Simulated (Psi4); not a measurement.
# MnF2 (SMILES [F][Mn][F]): U-r2SCAN/def2-TZVP

Aim: the vertical ionisation energy of MnF2 at U-r2SCAN/def2-TZVP, from 2 runs. 

The calculation is run with Psi4 1.11.

1 further run of the same task is left out (set aside as unsound or not needed).

### 1 The molecule

The species is MnF2 (3 atoms), meant as a sextet with charge 0. SMILES: `[F][Mn][F]`. Geometry: a GFN2-xTB relaxation, a rough one for these elements and not checked as a minimum.

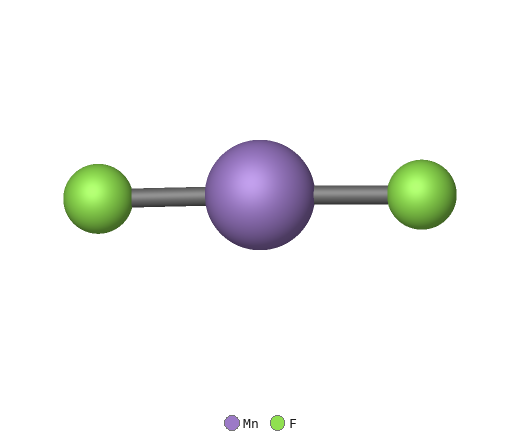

Viewed from a chosen angle; manganese light purple, fluorine green.

### 2 Energy and gradient at U-r2SCAN/def2-TZVP

f2mn.py

```python
import psi4

psi4.set_memory(1600000000)
psi4.set_num_threads(1)
psi4.core.set_output_file('run.log', False)

molecule = psi4.geometry("""
0 6
Mn    -0.02067360    -0.01188638    -0.00032125
F     -0.01918072    -0.03063246     3.22340034
F      0.03985432     0.04251884    -3.22307908
units au
symmetry c1
no_reorient
no_com
""")

psi4.set_options({
    'reference': 'uks',
    'puream': True,
    'e_convergence': 1e-09,
    'd_convergence': 1e-08,
    'scf_type': 'pk',
    'dft_radial_points': 99,
    'dft_spherical_points': 590,
    'maxiter': 200,
})

result = psi4.gradient('r2scan/def2-TZVP')
print('gradient / Eh bohr^-1')
print(result.np.round(6))
```

The run is started by

```bash
python f2mn.py
```

run.log:

```text
[...]
  Running in c1 symmetry.
[...]
  Nuclear repulsion =  152.151313776089467
[...]
  Multiplicity = 6
[...]
  Nalpha       = 24
  Nbeta        = 19
[...]
    Number of basis functions: 107
[...]
   @UKS iter   1: -1342.31498171122371    7.46243e+00   5.13187e-02 ADIIS/DIIS
[...]
   @UKS iter  15: -1350.79039374087870   -2.04636e-12   5.79323e-09 DIIS
[...]
   @S^2 Observed:                8.761841761E+00
[...]
    Orbital Energies [Eh]
    ---------------------
    Alpha Occupied:
       1A   -235.051562     2A    -27.244593     3A    -24.442587
       4A    -24.442585     5A    -23.293560     6A    -23.293558
       7A    -23.285579     8A     -3.270715     9A     -2.131362
      10A     -2.131360    11A     -2.122248    12A     -1.097341
      13A     -1.080113    14A     -0.444290    15A     -0.408657
      16A     -0.408638    17A     -0.360094    18A     -0.359708
      19A     -0.359702    20A     -0.330403    21A     -0.330403
      22A     -0.258420    23A     -0.255573    24A     -0.255545
    Alpha Virtual:
      25A     -0.035056    26A      0.016043    27A      0.016128
[...]
  @UKS Final Energy: -1350.79039374087870
   => Energetics <=
    Nuclear Repulsion Energy =            152.1513137760894665
    One-Electron Energy =               -2169.3142656853610788
    Two-Electron Energy =                 739.4827681596357252
    DFT Exchange-Correlation Energy =     -73.1102099912428258
    Empirical Dispersion Energy =           0.0000000000000000
    VV10 Nonlocal Energy =                  0.0000000000000000
    Total Energy =                      -1350.7903937408786987
[...]
 Multipole Moments:
 ------------------------------------------------------------------------------------
     Multipole            Electronic (a.u.)      Nuclear  (a.u.)        Total (a.u.)
 ------------------------------------------------------------------------------------
 L = 1.  Multiply by 2.5417464519 to convert [e a0] to [Debye]
 Dipole X            :          0.3048973           -0.3307776           -0.0258803
 Dipole Y            :          0.1753020           -0.1901821           -0.0148800
 Dipole Z            :          0.0047449           -0.0051399           -0.0003950
 Magnitude           :                                                    0.0298557
[...]
  -Total Gradient:
     Atom            X                  Y                   Z
    ------   -----------------  -----------------  -----------------
       1        0.000481135015     0.000276611272     0.000010680570
       2        0.000196459013     0.000397133518    -0.046726507146
       3       -0.000659230378    -0.000663186612     0.046716125952
[...]
```

Standard output:

```text
gradient / Eh bohr^-1
[[ 4.8100e-04  2.7700e-04  1.1000e-05]
 [ 1.9600e-04  3.9700e-04 -4.6727e-02]
 [-6.5900e-04 -6.6300e-04  4.6716e-02]]
```

It took 43 s on 1 thread of AMD EPYC 9R45 (Zen 5), shared host; peak memory 0.63 GiB.

### 3 The quintet cation: a single-point energy at U-r2SCAN/def2-TZVP

calc.py

```python
import psi4

psi4.set_memory('1600 MB')
psi4.set_num_threads(1)
psi4.core.set_output_file('output.dat', False)

mol = psi4.geometry("""
1 5
Mn    -0.010940    -0.006290    -0.000170
F     -0.010150    -0.016210     1.705750
F      0.021090     0.022500    -1.705580
units angstrom
symmetry c1
""")

options = {'reference': 'uks', 'puream': True, 'e_convergence': 1e-09, 'd_convergence': 1e-08, 'scf_type': 'pk', 'dft_radial_points': 99, 'dft_spherical_points': 590, 'maxiter': 200}
psi4.set_options(options)

E, wfn = psi4.energy('r2scan/def2-TZVP', return_wfn=True)
psi4.oeprop(wfn, 'LOWDIN_CHARGES', 'DIPOLE', 'QUADRUPOLE', title='R2SCAN')
print(f'total energy {E:.8f} hartree = {E * 27.211386:.5f} eV')
for k, v in sorted(psi4.core.scalar_variables().items()):
    print(f'{k:45s} {v:18.10f}')
```

The run is started by

```bash
python calc.py
```

output.dat:

```text
[...]
  Running in c1 symmetry.
[...]
  Nuclear repulsion =  152.151313690267244
[...]
  Multiplicity = 5
[...]
  Nalpha       = 23
  Nbeta        = 19
[...]
    Number of basis functions: 107
[...]
   @UKS iter   1: -1342.66074875626487    7.11666e+00   5.01403e-02 DIIS/ADIIS
[...]
   @UKS iter  17: -1350.39358393436919   -4.77485e-12   2.10826e-09 DIIS
[...]
   @S^2 Observed:                6.039876450E+00
[...]
    Orbital Energies [Eh]
    ---------------------
    Alpha Occupied:
       1A   -235.427421     2A    -27.615225     3A    -24.748119
       4A    -24.748117     5A    -23.664131     6A    -23.661933
       7A    -23.661931     8A     -3.622324     9A     -2.485124
      10A     -2.485122    11A     -2.466012    12A     -1.391971
      13A     -1.373373    14A     -0.743976    15A     -0.726318
      16A     -0.726300    17A     -0.667022    18A     -0.667022
      19A     -0.645669    20A     -0.645664    21A     -0.645363
      22A     -0.578827    23A     -0.578804
    Alpha Virtual:
      24A     -0.537850    25A     -0.279755    26A     -0.215632
[...]
  @UKS Final Energy: -1350.39358393436919
   => Energetics <=
    Nuclear Repulsion Energy =            152.1513136902672443
    One-Electron Energy =               -2155.1014986664749813
    Two-Electron Energy =                 725.2703352062974318
    DFT Exchange-Correlation Energy =     -72.7137341644587565
    Empirical Dispersion Energy =           0.0000000000000000
    VV10 Nonlocal Energy =                  0.0000000000000000
    Total Energy =                      -1350.3935839343691896
[...]
 Multipole Moments:
 ------------------------------------------------------------------------------------
     Multipole            Electronic (a.u.)      Nuclear  (a.u.)        Total (a.u.)
 ------------------------------------------------------------------------------------
 L = 1.  Multiply by 2.5417464519 to convert [e a0] to [Debye]
 Dipole X            :          0.0576304           -0.0149975            0.0426329
 Dipole Y            :         -0.0007709            0.0002020           -0.0005689
 Dipole Z            :          0.0000000           -0.0000000            0.0000000
 Magnitude           :                                                    0.0426367
 L = 2.  Multiply by 1.3450342976 to convert [e a0^2] to [Debye ang]
 Quadrupole XX       :        -13.8014818            0.0479615          -13.7535203
 Quadrupole XY       :         -2.6252673            2.5423018           -0.0829655
[...]
```

Standard output:

```text
total energy -1350.39358393 hartree = -36746.08106 eV
CURRENT ENERGY                                  -1350.3935839344
CURRENT REFERENCE ENERGY                        -1350.3935839344
DD SOLVATION ENERGY                                 0.0000000000
DFT FUNCTIONAL TOTAL ENERGY                     -1350.3935839344
DFT TOTAL ENERGY                                -1350.3935839344
DFT VV10 ENERGY                                     0.0000000000
DFT XC ENERGY                                     -72.7137341645
GRID ELECTRONS ALPHA                               22.9999998522
GRID ELECTRONS BETA                                18.9999998983
GRID ELECTRONS TOTAL                               41.9999997506
NUCLEAR REPULSION ENERGY                          152.1513136903
ONE-ELECTRON ENERGY                             -2155.1014986665
PCM POLARIZATION ENERGY                             0.0000000000
PE ENERGY                                           0.0000000000
SCF ITERATION ENERGY                            -1350.3935839344
SCF ITERATIONS                                     17.0000000000
SCF TOTAL ENERGY                                -1350.3935839344
TWO-ELECTRON ENERGY                               725.2703352063
XC GRID RADIAL POINTS                              99.0000000000
XC GRID SPHERICAL POINTS                          590.0000000000
XC GRID TOTAL POINTS                           168752.0000000000
```

Run time: 39 s. Hardware: 1 thread of AMD EPYC 9R45 (Zen 5), shared host; peak memory 0.64 GiB.

### 4 Results

Level: U-r2SCAN/def2-TZVP.

| quantity | value |
| --- | --- |
| sextet MnF2: total energy | -1350.79039 Eh |
| sextet MnF2: dipole moment | 0.08 D |
| sextet MnF2: HOMO energy (highest over α and β) | -6.95 eV |
| sextet MnF2: LUMO energy (lowest over α and β) | -3.14 eV |
| sextet MnF2: ⟨S²⟩ | 8.762 |
| sextet MnF2: largest force on an atom | 2.403 eV/Å |
| quintet cation: total energy | -1350.39358 Eh |
| quintet cation: HOMO energy (highest over α and β) | -15.75 eV |
| quintet cation: LUMO energy (lowest over α and β) | -14.64 eV |
| quintet cation: ⟨S²⟩ | 6.040 |
| vertical ionisation energy (to the quintet cation) | 10.798 eV |

**Reading.** Removing an electron at fixed nuclei costs 10.80 eV (249 kcal/mol). The largest force (sextet MnF2) is 2.40 eV/Å: the shape isn't a stationary point for this species at this level.
